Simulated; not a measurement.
# Hf3Si2: a trial structure relaxed, part 2 of 3

Aim: relax a trial structure of Hf3Si2 and see where it ends.

DFT PBE, scalar-relativistic, plane waves, PAW. The steps go on from the part before.

**3. Coarse relaxation**

The input, input.yaml:

```yaml
crystal:
  lattice:
    - [4.39800308, 0.0, 0.0]
    - [0.0, 4.39800308, 0.0]
    - [0.0, 0.0, 4.39800308]
  atoms:
    - { symbol: Hf, position: [0.5, 0.0, 0.0] }
    - { symbol: Hf, position: [0.0, 0.5, 0.0] }
    - { symbol: Hf, position: [0.0, 0.0, 0.5] }
    - { symbol: Si, position: [0.5, 0.5, 0.5] }
    - { symbol: Si, position: [0.0, 0.0, 0.0] }
basis:
  ecutwfc: 420
kpoints:
  mp_grid: { grid: [4, 4, 4] }
hamiltonian:
  xc: pbe
scf:
  occupations: { method: gaussian, width: 0.1 }
  lower_state_search: "off"
output:
  forces: true
  stress: true
  eigenvalues: true
relax:
  adjacent_minimum: "off"
  f_tol: 0.04
  max_steps: 70
  cell: { stress_tol: 0.4 }
```

Launch:

```
dft run input.yaml --threads 1 --pin off --max-ram 2560MiB --backend cpu --events-out ev --progress --plain --runs-dir out
```

Log:

```text
Warning: RAYON_NUM_THREADS=1 ignored (pool sized by the plan → 1); use --threads N
Engine: dft, aarch64-unknown-linux-gnu
Pseudopotentials: kind: paw
Pseudopotential: Hf, paw, valence charge 26, recommended cutoff 420 eV (normal), Hf.paw
Pseudopotential: Si, paw, valence charge 4, recommended cutoff 420 eV (normal), Si.paw
Functional definition: PBE
  parameter kappa = 0.804
  parameter beta = 0.06672455060314922
  exchange = pbe_x(kappa = kappa, mu = beta*pi^2/3)
  correlation = pbe_c(beta = beta)
Crystal: 5 atoms, lattice volume = 85.068 Å³
Basis set: ecut = 420 eV, 1743 PW (Γ), exchange–correlation on 60×60×60 points (8 copies of the dense FFT grid, shifted against one another)
Bands: 52, of which v1, the nominal top of the filled ones, is band 43 counted from 1 (42 counted from 0)
Symmetry: 48 space group operations
Space group: Pm-3m (ITA 221), of the structure as read, at distance tolerance 4.4e-5 Å
k-points: 10 of 64
Non-local potential: Hf, projectors of the file, l = 0: 3, l = 1: 2, l = 2: 2, l = 3: 3
Non-local potential: Si, projectors of the file, l = 0: 2, l = 1: 2, l = 2: 2
PAW form: soft (Blöchl's): semilocal exchange-correlation on the pseudo side does not see the compensation charge
PAW one-centre angular grid: Hf, 590 points (default); XC on 64 Gauss nodes
PAW one-centre angular grid: Si, 110 points (default); XC on 64 Gauss nodes
Initial density: superposition of atomic densities (neutral atoms: chi_scale 0, normalization atom), corrected by the library's trained network
Initial wavefunctions: pseudopotential atomic-orbital guess
Functional: x = pbe(κ = 0.804, μ = 0.2195149727645171), c = pbe(β = 0.06672455060314922)
SCF iter   1: F=—  HF=-48430.899888 eV  |F-HF|=—  |Δ(HF+E_count)|=         —  Δρ=5.00e-3  dr2=3.26e-2  ethr=1.77e-3  ⟨swp⟩=5.3  Hψ=1737  notcnv=0
preconditioner: auto → Resta (q_TF=auto, 2.733 Å⁻¹)  ε∞=5.8  [insulator: Δε(μ)=0.191 eV  Ē_g=16.483 eV  σ=0.100 eV  W_gap=0.71  n_scr=26 (ndim 8)  ℏωp=36.0 eV  f_vac=0.000  D(μ)=2.86/eV (n_scr^D=18)  ε∞_Penn≈5.8]
SCF iter   2: F=—  HF=-48430.890598 eV  |F-HF|=—  |Δ(HF+E_count)|=   9.29e-3  Δρ=2.67e-3  dr2=8.28e-3  ethr=3.79e-5  ⟨swp⟩=2.0  Hψ=697  notcnv=0
SCF iter   3: F=—  HF=-48430.888781 eV  |F-HF|=—  |Δ(HF+E_count)|=   1.82e-3  Δρ=5.86e-4  dr2=3.44e-4  ethr=9.63e-6  ⟨swp⟩=2.1  Hψ=775  notcnv=0
SCF iter   4: F=—  HF=-48430.888438 eV  |F-HF|=—  |Δ(HF+E_count)|=   3.43e-4  Δρ=3.76e-4  dr2=1.42e-4  ethr=4.00e-7  ⟨swp⟩=2.3  Hψ=968  notcnv=0
SCF iter   5: F=—  HF=-48430.888401 eV  |F-HF|=—  |Δ(HF+E_count)|=   3.71e-5  Δρ=8.35e-5  dr2=7.09e-6  ethr=1.65e-7  ⟨swp⟩=2.9  Hψ=884  notcnv=0
SCF iter   6: F=—  HF=-48430.888602 eV  |F-HF|=—  |Δ(HF+E_count)|=   2.01e-4  Δρ=2.59e-5  dr2=5.68e-7  ethr=8.25e-9  ⟨swp⟩=2.0  Hψ=593  notcnv=0
SCF iter   7: F=-48430.888602 eV  HF=-48430.888602 eV  |F-HF|=1.16e-8  |Δ(HF+E_count)|=   1.14e-7  Δρ=4.46e-6  dr2=2.50e-8  ethr=1.16e-10  ⟨swp⟩=10.1  Hψ=2478  notcnv=0
SCF 1 converged in 7 iterations: F = -48430.888602 eV  dr2 = 2.50e-8
relax step   1: F+E_penalty+E_count = -48430.88860168 eV  Δ(F+E_penalty+E_count) = +0.000e0 eV  max|allowed force component| = 2.970e-29 eV/Å  Δτ_max = 0.0000 Å  P = +43.481 GPa  Ω = 85.068 Å³  (7 SCF iters, dr2 threshold 1.00e-7 eV, accepted)
Crystal: 5 atoms, lattice volume = 98.126 Å³
Basis set: ecut = 420 eV, 1935 PW (Γ), exchange–correlation on 60×60×60 points (8 copies of the dense FFT grid, shifted against one another)
Initial density: handed on by an earlier stage of this run
Initial wavefunctions: those handed on with the density
iter 1 solved again at ethr=8.03e-4 eV; its pass at ethr=3.10e-3 eV (dr2=6.91e-1 eV) is discarded
SCF iter   1: F=—  HF=-48433.361005 eV  |F-HF|=—  |Δ(HF+E_count)|=         —  Δρ=1.38e-2  dr2=6.91e-1  ethr=8.03e-4  ⟨swp⟩=1.0  Hψ=2723  notcnv=0
preconditioner: auto → Resta (q_TF=auto, 2.669 Å⁻¹)  ε∞=5.2  [insulator: Δε(μ)=0.160 eV  Ē_g=16.335 eV  σ=0.100 eV  W_gap=0.65  n_scr=26 (ndim 8)  ℏωp=33.5 eV  f_vac=0.000  D(μ)=3.13/eV (n_scr^D=26)  ε∞_Penn≈5.2]
SCF iter   2: F=—  HF=-48433.200961 eV  |F-HF|=—  |Δ(HF+E_count)|=   1.60e-1  Δρ=5.81e-3  dr2=1.12e-1  ethr=8.03e-4  ⟨swp⟩=2.1  Hψ=682  notcnv=0
SCF iter   3: F=—  HF=-48433.173625 eV  |F-HF|=—  |Δ(HF+E_count)|=   2.73e-2  Δρ=1.41e-3  dr2=1.90e-3  ethr=1.30e-4  ⟨swp⟩=2.8  Hψ=986  notcnv=0
SCF iter   4: F=—  HF=-48433.172874 eV  |F-HF|=—  |Δ(HF+E_count)|=   7.51e-4  Δρ=1.06e-3  dr2=1.03e-3  ethr=2.21e-6  ⟨swp⟩=2.0  Hψ=954  notcnv=0
SCF iter   5: F=—  HF=-48433.172579 eV  |F-HF|=—  |Δ(HF+E_count)|=   2.95e-4  Δρ=3.24e-4  dr2=1.22e-4  ethr=1.19e-6  ⟨swp⟩=2.0  Hψ=802  notcnv=0
SCF iter   6: F=—  HF=-48433.172679 eV  |F-HF|=—  |Δ(HF+E_count)|=   1.00e-4  Δρ=1.11e-4  dr2=1.19e-5  ethr=1.42e-7  ⟨swp⟩=2.0  Hψ=886  notcnv=0
SCF iter   7: F=—  HF=-48433.172681 eV  |F-HF|=—  |Δ(HF+E_count)|=   2.25e-6  Δρ=2.69e-5  dr2=9.82e-7  ethr=1.38e-8  ⟨swp⟩=2.0  Hψ=922  notcnv=0
SCF iter   8: F=-48433.172681 eV  HF=-48433.172681 eV  |F-HF|=7.54e-9  |Δ(HF+E_count)|=   6.31e-7  Δρ=6.27e-6  dr2=3.09e-8  ethr=5.81e-10  ⟨swp⟩=10.0  Hψ=2559  notcnv=0
SCF 2 converged in 8 iterations: F = -48433.172681 eV  dr2 = 3.09e-8
relax step   2: F+E_penalty+E_count = -48433.17268059 eV  Δ(F+E_penalty+E_count) = -2.284e0 eV  max|allowed force component| = 1.196e-29 eV/Å  Δτ_max = 0.0000 Å  P = +15.498 GPa  Ω = 98.126 Å³  energy of the carried Pulay correction = -4.916e-3 eV  (8 SCF iters, dr2 threshold 5.00e-7 eV, accepted)
Crystal: 5 atoms, lattice volume = 107.216 Å³
Basis set: ecut = 420 eV, 2103 PW (Γ), exchange–correlation on 60×60×60 points (8 copies of the dense FFT grid, shifted against one another)
iter 1 solved again at ethr=2.87e-4 eV; its pass at ethr=3.10e-3 eV (dr2=2.46e-1 eV) is discarded
SCF iter   1: F=—  HF=-48433.763403 eV  |F-HF|=—  |Δ(HF+E_count)|=         —  Δρ=7.68e-3  dr2=2.52e-1  ethr=2.87e-4  ⟨swp⟩=2.0  Hψ=2520  notcnv=0
preconditioner: auto → Kerker (q_TF=auto, 2.630 Å⁻¹)  [metal: Δε(μ)=0.096 eV  Ē_g=16.271 eV  σ=0.100 eV  W_gap=0.43  n_scr=26 (ndim 8)  ℏωp=32.1 eV  f_vac=0.000  D(μ)=6.38/eV (n_scr^D=80)]
SCF iter   2: F=—  HF=-48433.723595 eV  |F-HF|=—  |Δ(HF+E_count)|=   3.98e-2  Δρ=4.64e-3  dr2=9.85e-2  ethr=2.87e-4  ⟨swp⟩=1.2  Hψ=523  notcnv=0
SCF iter   3: F=—  HF=-48433.700247 eV  |F-HF|=—  |Δ(HF+E_count)|=   2.33e-2  Δρ=1.06e-3  dr2=1.81e-3  ethr=1.14e-4  ⟨swp⟩=2.0  Hψ=800  notcnv=0
SCF iter   4: F=—  HF=-48433.698640 eV  |F-HF|=—  |Δ(HF+E_count)|=   1.61e-3  Δρ=8.18e-4  dr2=8.03e-4  ethr=2.10e-6  ⟨swp⟩=2.9  Hψ=1329  notcnv=0  defer=1
SCF iter   5: F=—  HF=-48433.698323 eV  |F-HF|=—  |Δ(HF+E_count)|=   3.17e-4  Δρ=2.64e-4  dr2=9.22e-5  ethr=9.33e-7  ⟨swp⟩=2.0  Hψ=928  notcnv=0  defer=1
SCF iter   6: F=—  HF=-48433.698556 eV  |F-HF|=—  |Δ(HF+E_count)|=   2.33e-4  Δρ=1.14e-4  dr2=1.42e-5  ethr=1.07e-7  ⟨swp⟩=2.0  Hψ=930  notcnv=0  defer=1
SCF iter   7: F=-48433.698552 eV  HF=-48433.698552 eV  |F-HF|=1.01e-7  |Δ(HF+E_count)|=   4.36e-6  Δρ=1.60e-5  dr2=2.91e-7  ethr=5.81e-10  ⟨swp⟩=8.1  Hψ=2901  notcnv=0
SCF 3 converged in 7 iterations: F = -48433.698552 eV  dr2 = 2.91e-7
relax step   3: F+E_penalty+E_count = -48433.69855168 eV  Δ(F+E_penalty+E_count) = -5.259e-1 eV  max|allowed force component| = 1.768e-30 eV/Å  Δτ_max = 0.0000 Å  P = +4.027 GPa  Ω = 107.216 Å³  energy of the carried Pulay correction = -7.948e-3 eV  (7 SCF iters, dr2 threshold 5.00e-7 eV, accepted)
Crystal: 5 atoms, lattice volume = 110.818 Å³
Basis set: ecut = 420 eV, 2109 PW (Γ), exchange–correlation on 60×60×60 points (8 copies of the dense FFT grid, shifted against one another)
iter 1 solved again at ethr=3.89e-5 eV; its pass at ethr=3.10e-3 eV (dr2=3.34e-2 eV) is discarded
SCF iter   1: F=—  HF=-48433.757972 eV  |F-HF|=—  |Δ(HF+E_count)|=         —  Δρ=2.75e-3  dr2=3.35e-2  ethr=3.89e-5  ⟨swp⟩=1.5  Hψ=2324  notcnv=0
preconditioner: auto → Kerker (q_TF=auto, 2.615 Å⁻¹)  [metal: Δε(μ)=0.070 eV  Ē_g=16.253 eV  σ=0.100 eV  W_gap=0.34  n_scr=26 (ndim 8)  ℏωp=31.5 eV  f_vac=0.000  D(μ)=7.99/eV (n_scr^D=80)]
SCF iter   2: F=—  HF=-48433.752725 eV  |F-HF|=—  |Δ(HF+E_count)|=   5.25e-3  Δρ=1.64e-3  dr2=1.30e-2  ethr=3.89e-5  ⟨swp⟩=1.6  Hψ=531  notcnv=0
SCF iter   3: F=—  HF=-48433.750736 eV  |F-HF|=—  |Δ(HF+E_count)|=   1.99e-3  Δρ=5.72e-4  dr2=3.99e-4  ethr=1.51e-5  ⟨swp⟩=2.0  Hψ=827  notcnv=0
SCF iter   4: F=—  HF=-48433.749615 eV  |F-HF|=—  |Δ(HF+E_count)|=   1.12e-3  Δρ=2.79e-4  dr2=1.09e-4  ethr=4.64e-7  ⟨swp⟩=3.0  Hψ=1199  notcnv=0
SCF iter   5: F=—  HF=-48433.749925 eV  |F-HF|=—  |Δ(HF+E_count)|=   3.10e-4  Δρ=1.47e-4  dr2=2.39e-5  ethr=1.26e-7  ⟨swp⟩=3.0  Hψ=1199  notcnv=0
SCF iter   6: F=—  HF=-48433.749897 eV  |F-HF|=—  |Δ(HF+E_count)|=   2.78e-5  Δρ=4.32e-5  dr2=2.25e-6  ethr=2.77e-8  ⟨swp⟩=2.0  Hψ=946  notcnv=0
SCF iter   7: F=—  HF=-48433.749894 eV  |F-HF|=—  |Δ(HF+E_count)|=   3.06e-6  Δρ=2.16e-5  dr2=4.00e-7  ethr=5.81e-10  ⟨swp⟩=7.2  Hψ=2578  notcnv=0
SCF iter   8: F=-48433.749892 eV  HF=-48433.749892 eV  |F-HF|=6.93e-8  |Δ(HF+E_count)|=   1.70e-6  Δρ=4.67e-6  dr2=1.99e-8  ethr=4.65e-10  ⟨swp⟩=5.0  Hψ=1995  notcnv=0
SCF 4 converged in 8 iterations: F = -48433.749892 eV  dr2 = 1.99e-8
relax step   4: F+E_penalty+E_count = -48433.74989192 eV  Δ(F+E_penalty+E_count) = -5.134e-2 eV  max|allowed force component| = 1.609e-28 eV/Å  Δτ_max = 0.0000 Å  P = +0.726 GPa  Ω = 110.818 Å³  energy of the carried Pulay correction = -9.073e-3 eV  (8 SCF iters, dr2 threshold 5.00e-7 eV, accepted)
Crystal: 5 atoms, lattice volume = 111.702 Å³
iter 1 solved again at ethr=2.27e-6 eV; its pass at ethr=3.10e-3 eV (dr2=1.95e-3 eV) is discarded
SCF iter   1: F=—  HF=-48433.751618 eV  |F-HF|=—  |Δ(HF+E_count)|=         —  Δρ=6.48e-4  dr2=1.88e-3  ethr=2.27e-6  ⟨swp⟩=2.0  Hψ=2164  notcnv=0
preconditioner: auto → Kerker (q_TF=auto, 2.612 Å⁻¹)  [metal: Δε(μ)=0.049 eV  Ē_g=16.217 eV  σ=0.100 eV  W_gap=0.26  n_scr=32 (ndim 8)  ℏωp=31.4 eV  f_vac=0.000  D(μ)=8.29/eV (n_scr^D=80)]
SCF iter   2: F=—  HF=-48433.751318 eV  |F-HF|=—  |Δ(HF+E_count)|=   3.01e-4  Δρ=3.98e-4  dr2=7.40e-4  ethr=2.19e-6  ⟨swp⟩=1.6  Hψ=533  notcnv=0
SCF iter   3: F=—  HF=-48433.751154 eV  |F-HF|=—  |Δ(HF+E_count)|=   1.64e-4  Δρ=1.03e-4  dr2=1.34e-5  ethr=8.60e-7  ⟨swp⟩=2.0  Hψ=616  notcnv=0
SCF iter   4: F=—  HF=-48433.751576 eV  |F-HF|=—  |Δ(HF+E_count)|=   4.21e-4  Δρ=5.49e-5  dr2=4.22e-6  ethr=1.56e-8  ⟨swp⟩=2.1  Hψ=981  notcnv=0
SCF iter   5: F=—  HF=-48433.751574 eV  |F-HF|=—  |Δ(HF+E_count)|=   1.56e-6  Δρ=1.93e-5  dr2=6.89e-7  ethr=4.91e-9  ⟨swp⟩=2.1  Hψ=825  notcnv=0
SCF iter   6: F=-48433.751574 eV  HF=-48433.751574 eV  |F-HF|=1.08e-8  |Δ(HF+E_count)|=   1.35e-7  Δρ=5.86e-6  dr2=4.48e-8  ethr=5.81e-10  ⟨swp⟩=6.2  Hψ=2201  notcnv=0
SCF 5 converged in 6 iterations: F = -48433.751574 eV  dr2 = 4.48e-8
relax step   5: F+E_penalty+E_count = -48433.75157391 eV  Δ(F+E_penalty+E_count) = -1.682e-3 eV  max|allowed force component| = 3.113e-29 eV/Å  Δτ_max = 0.0000 Å  P = -0.013 GPa  Ω = 111.702 Å³  energy of the carried Pulay correction = -9.343e-3 eV  (6 SCF iters, dr2 threshold 5.00e-7 eV, accepted)
Basis set: ecut = 420 eV, 2109 PW (Γ), exchange–correlation on 72×72×72 points (8 copies of the dense FFT grid, shifted against one another)
Initial wavefunctions: pseudopotential atomic-orbital guess (no wavefunctions were taken with the density)
iter 1 solved again at ethr=1.08e-7 eV; its pass at ethr=3.10e-3 eV (dr2=9.27e-5 eV) is discarded
SCF iter   1: F=—  HF=-48433.773272 eV  |F-HF|=—  |Δ(HF+E_count)|=         —  Δρ=3.93e-4  dr2=2.58e-5  ethr=1.08e-7  ⟨swp⟩=3.1  Hψ=3021  notcnv=0
preconditioner: auto → Kerker (q_TF=auto, 2.612 Å⁻¹)  [metal: Δε(μ)=0.050 eV  Ē_g=16.218 eV  σ=0.100 eV  W_gap=0.27  n_scr=32 (ndim 8)  ℏωp=31.4 eV  f_vac=0.000  D(μ)=8.34/eV (n_scr^D=80)]
SCF iter   2: F=—  HF=-48433.773156 eV  |F-HF|=—  |Δ(HF+E_count)|=   1.16e-4  Δρ=3.51e-4  dr2=7.22e-5  ethr=3.00e-8  ⟨swp⟩=3.2  Hψ=1140  notcnv=0
SCF iter   3: F=—  HF=-48433.773102 eV  |F-HF|=—  |Δ(HF+E_count)|=   5.36e-5  Δρ=1.75e-4  dr2=1.40e-5  ethr=3.00e-8  ⟨swp⟩=2.0  Hψ=951  notcnv=0
SCF iter   4: F=—  HF=-48433.773099 eV  |F-HF|=—  |Δ(HF+E_count)|=   3.61e-6  Δρ=5.08e-5  dr2=1.28e-6  ethr=1.63e-8  ⟨swp⟩=3.0  Hψ=988  notcnv=0
SCF iter   5: F=—  HF=-48433.773107 eV  |F-HF|=—  |Δ(HF+E_count)|=   8.03e-6  Δρ=1.10e-5  dr2=5.55e-8  ethr=1.49e-9  ⟨swp⟩=2.0  Hψ=951  notcnv=0
SCF iter   6: F=-48433.773107 eV  HF=-48433.773107 eV  |F-HF|=1.46e-10  |Δ(HF+E_count)|=   2.62e-8  Δρ=1.53e-6  dr2=1.32e-9  ethr=3.72e-12  ⟨swp⟩=3.7  Hψ=2368  notcnv=0
SCF 6 converged in 6 iterations: F = -48433.773107 eV  dr2 = 1.32e-9
relax step   6: F+E_penalty+E_count = -48433.77310688 eV  Δ(F+E_penalty+E_count) = -2.153e-2 eV  max|allowed force component| = 1.812e-29 eV/Å  Δτ_max = 0.0000 Å  P = +0.250 GPa  Ω = 111.702 Å³  stress off target by 2.50e-1 GPa  SCF on the basis re-selected at this cell (its energy is not comparable with the rows above)  (6 SCF iters)
basis re-selected at this cell: Δ(F+E_penalty+E_count) = -2.153e-2 eV, ΔP = +0.263 GPa vs the last step (what re-selecting the basis moved, of the pressure what is left beyond the Pulay correction that the steps carried, after the strain that the cell walked since its last selection, with what the two solves' SCF thresholds leave and, on support functions, any second-order correction that the steps lacked; it is no measure of the basis error at this ecutwfc). The dense FFT grid was sized anew with the basis: this SCF ran on 36×36×36 points, the steps before it on 30×30×30, so part of this shift can come from that change (see relax.cell in the input reference). This SCF's stress stands 2.50e-1 GPa from its target on what of the cell is left free (relax.cell.stress_tol is 4.00e-1 GPa) and its largest allowed force component is 1.81e-29 eV/Å (relax.f_tol is 4.00e-2 eV/Å): within both
SCF converged after 6 iterations
Free energy (F): -48433.773107 eV
Harris-Foulkes:  -48433.773107 eV  (|F-HF|=1.46e-10)
Internal energy: -48433.731380 eV  (E = F + TS)
E sigma→0 (E₀):  -48433.752244 eV
Entropy (-TS):   -0.041727 eV (-8.345 meV/atom)
Fermi energy:    14.362123 eV
--- Per-component energies (eV) ---
  E_band       = -295.825532
  E_kinetic    = 1348.686978
  E_local      = -19348.270625  (includes V_loc(G=0)·N_el)
  E_nonlocal   = -3681.159364
  E_hartree    = 9002.171616
  E_xc         = -1008.174125
  E_vxc        = -889.083658  (∫ρ·V_xc dr)
  E_paw        = -21805.610449  (= ΣΔE_a)
  E_vpaw       = 4269.653247  (= ΣTr[D̂ρ^β])
  E_aug_tail   = 0.000009  (compensation charges beyond the density's cutoff)
  E_ewald      = -12941.375420
  E_smearing   = -0.041727  (= −TS)
  E_closure    = -0.000000  (closes the sum)
  Σ components = -48433.773107   (vs F -48433.773107, Δ=0.00e0)
--- Forces (eV/Å), atoms counted from 1 ---
  atom   1  Hf    -0.00000000     0.00000000     0.00000000
  atom   2  Hf     0.00000000     0.00000000     0.00000000
  atom   3  Hf     0.00000000     0.00000000     0.00000000
  atom   4  Si     0.00000000    -0.00000000     0.00000000
  atom   5  Si     0.00000000     0.00000000     0.00000000
  max |Σ_I F_I| component: 2.51e-29 eV/Å
--- Stress (GPa, compression-positive) ---
        0.249940      -0.000000       0.000000
       -0.000000       0.249940       0.000000
        0.000000       0.000000       0.249940
  P = ⅓ Tr σ = 0.2499 GPa (2.499 kbar)
--- Band table (eV; the first three rows and the last of 10) ---
  k-point 0: bands = ["-48.1162", "-48.0926", "-48.0926", "-16.9489", "-16.9489", "-16.9489", "-16.7650", "-16.7650", "-16.7650", "-16.6626", "-16.6626", "-16.6626", "1.8641", "1.8641", "1.8641", "1.8738", "1.8738", "1.8738", "1.9169", "1.9298", "1.9298", "1.9298", "1.9360", "1.9360", "1.9360", "1.9473", "1.9473", "1.9551", "1.9551", "1.9551", "1.9671", "1.9671", "1.9671", "3.8652", "6.5969", "12.2958", "12.2958", "12.2958", "12.4313", "12.4313", "12.4943", "12.4943", "12.4943", "14.5615", "15.2289", "15.2289", "15.2289", "15.9860", "15.9860", "16.2151", "16.2151", "16.2151"]
  k-point 1: bands = ["-48.1132", "-48.0955", "-48.0926", "-16.9266", "-16.9266", "-16.9126", "-16.7724", "-16.7724", "-16.7666", "-16.7104", "-16.6783", "-16.6783", "1.8637", "1.8659", "1.8659", "1.8727", "1.8727", "1.8741", "1.9205", "1.9282", "1.9322", "1.9322", "1.9371", "1.9371", "1.9372", "1.9431", "1.9457", "1.9472", "1.9546", "1.9546", "1.9638", "1.9638", "1.9643", "4.3167", "6.7280", "10.6613", "12.1926", "12.1926", "12.2960", "12.3242", "12.3242", "12.4511", "12.9738", "13.7908", "15.2939", "15.2939", "15.7811", "15.7971", "16.0201", "17.0937", "17.0937", "17.6741"]
  k-point 2: bands = ["-48.1083", "-48.1001", "-48.0926", "-16.8973", "-16.8973", "-16.8214", "-16.8131", "-16.7871", "-16.7871", "-16.7681", "-16.6937", "-16.6937", "1.8633", "1.8696", "1.8696", "1.8697", "1.8697", "1.8743", "1.9260", "1.9265", "1.9333", "1.9333", "1.9366", "1.9389", "1.9389", "1.9411", "1.9411", "1.9472", "1.9529", "1.9529", "1.9602", "1.9602", "1.9611", "4.9745", "6.6486", "10.3916", "10.4538", "12.1215", "12.1215", "12.1546", "12.1546", "12.6385", "13.9313", "15.0257", "15.0283", "15.3756", "15.4094", "15.4094", "15.8450", "16.2532", "18.4036", "18.4036"]
  k-point 9: bands = ["-48.1001", "-48.1001", "-48.1001", "-17.1105", "-16.9013", "-16.9013", "-16.9013", "-16.6765", "-16.6765", "-16.6765", "-16.6696", "-16.6696", "1.8636", "1.8636", "1.8636", "1.8753", "1.8753", "1.8753", "1.8862", "1.9255", "1.9255", "1.9255", "1.9267", "1.9267", "1.9436", "1.9436", "1.9436", "1.9563", "1.9563", "1.9657", "1.9748", "1.9748", "1.9748", "7.0857", "7.5799", "8.9122", "8.9122", "8.9122", "12.0356", "12.0356", "12.0356", "14.4763", "14.4763", "14.4763", "14.9516", "14.9516", "14.9516", "15.9623", "16.9888", "16.9888", "18.7692", "18.7692"]
--- Relaxed structure (5 steps of the walk, 5 accepted, 1 SCFs on fresh bases) ---
  F+E_penalty+E_count = -48433.77310688 eV   max|allowed force component| = 1.812e-29 eV/Å   (the final SCF, on the basis selected at the relaxed cell)
  cell:  # Å, volume = 111.7017 Å³
    - [4.816001078758437, 1.2317926935976695e-33, -3.1135867434260315e-33]
    - [-8.546314128218357e-34, 4.816001078758437, -7.7037197775489426e-34]
    - [-2.600005424922768e-33, -7.7037197775489426e-34, 4.816001078758437]
  atoms:
    - { symbol: Hf, position: [0.5, 1.288641684346389e-35, 1.0035439665692874e-36] }
    - { symbol: Hf, position: [-3.0779149610988927e-35, 0.5, 1.4597003150065448e-36] }
    - { symbol: Hf, position: [-2.6673742475092173e-35, 1.4825081323964756e-36, 0.5] }
    - { symbol: Si, position: [0.5, 0.5, 0.5] }
    - { symbol: Si, position: [7.003140339438028e-35, -1.0833713275459216e-35, -8.210814271936021e-37] }
```

Wall time 16 s (1 thread of Arm Neoverse V2, shared host); peak memory 0.39 GiB.

Relaxation path:

```csv
step,energy from step 1 (eV/cell),largest force component (eV/Å),pressure (GPa),volume (Å³)
1,0.0000,0.0000,43.48,85.07
2,-2.2841,0.0000,15.50,98.13
3,-2.8100,0.0000,4.03,107.22
4,-2.8613,0.0000,0.73,110.82
5,-2.8630,0.0000,-0.01,111.70
6,-2.8845,0.0000,0.25,111.70
```

Step 1 is the start. Step 6 repeats the geometry before it on a plane-wave basis chosen anew for that cell, so its energy need not be comparable with the rows above.

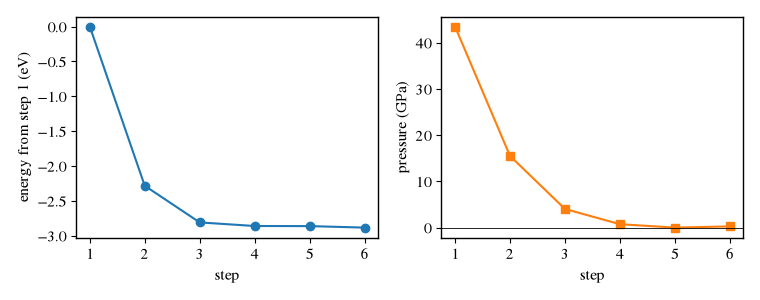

Energy and pressure along the relaxation.

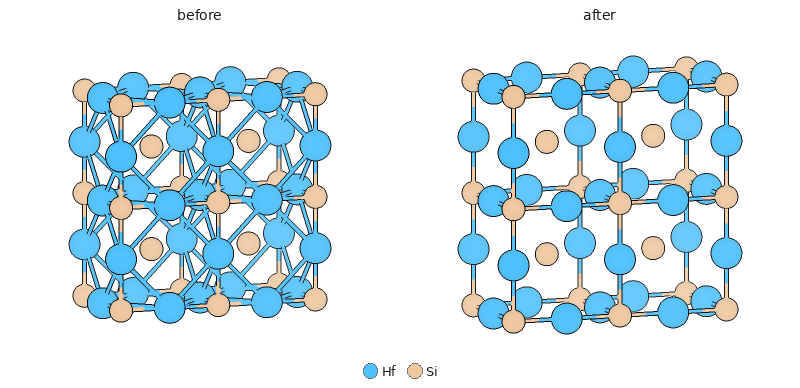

Before and after, at one scale.

|  | before | after | change |
| --- | --- | --- | --- |
| a (Å) | 4.398 | 4.816 | +9.5 % |
| b (Å) | 4.398 | 4.816 | +9.5 % |
| c (Å) | 4.398 | 4.816 | +9.5 % |
| volume (Å³/atom) | 17.01 | 22.34 | +31.3 % |
| shortest distance (Å) | 2.199 | 2.408 | +9.5 % |
| space group (0.01 Å) | Pm-3m | Pm-3m | same |

The run keeps the 48 symmetry operations of the start, so it could not have lowered the symmetry.

(Continued in part 3 of 3.)
